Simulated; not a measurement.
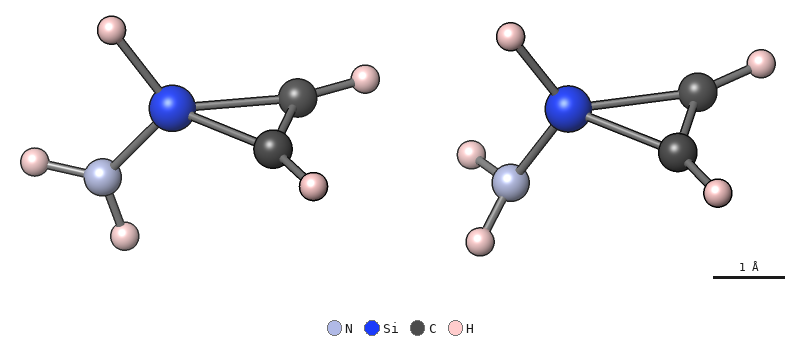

Two geometries of C$_{2}$H$_{5}$NSi, drawn at one scale. One is the start of a relaxation, the other its converged end. The picture is a ball-and-stick view, seen at a tilt.

These are results of RKS PBE0-D4/def2-TZVP, not measurements. (force threshold 0.005 eV/Å; at most 200 steps)

### Which of the two is the end point?

The left one is the relaxed one. The largest move after the best rigid fit is that of an H atom, 0.96 Å. Largest moves by element: H 0.96 Å, N 0.16 Å, C 0.12 Å, Si 0.06 Å. Some distances before and after: C–Si 1.856 → 1.793 Å, H–Si 1.456 → 1.480 Å, N–Si 1.722 → 1.700 Å, C–H 1.076 → 1.086 Å. Among the angles between lasting bonds that change: N–Si–H 115.9° → 105.9°, N–Si–C 118.1° → 124.7°, N–Si–C 118.9° → 124.8°. The energy falls by 0.242 eV in 12 accepted moves (14 points after the start). Largest force component: 1.6 eV/Å at the start, 0.0016 eV/Å at the end. The line search rejected the trial steps at points 9, 13 of the run, counted from 0. The forces were under the threshold at step 12 (counted from 0), but the run went on from there.

The PBE0-D4/def2-TZVP relaxation behind this (9 atoms in its input) took 53 s of wall time on 2 threads of Arm Neoverse V1. Launch command: `dft run in.yaml --threads 2 --pin off --events-out ev --progress --plain --max-ram 4352MiB`. The host was shared, and the program was a development build.
